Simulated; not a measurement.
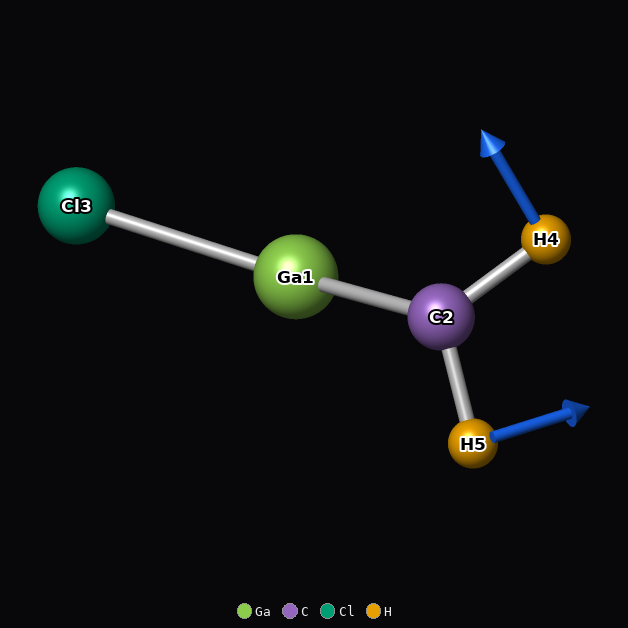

The arrows show one normal mode. Harmonic vibrations computed with RKS PBE0-D4/def2-TZVP at a stationary point of the same level.

### Describe the motion.

A torsion or out-of-plane motion in which bond lengths and bond angles hardly change.

### At what wavenumber does it lie?

177 cm⁻¹; it is mode 2 of 9 counted from the lowest.

Run time: a run of the PBE0-D4/def2-TZVP vibrational analysis behind this (5 atoms in its input) took 28 s on 4 threads of Arm Neoverse V2. The host was shared, so the time is rough. The program was a development build.
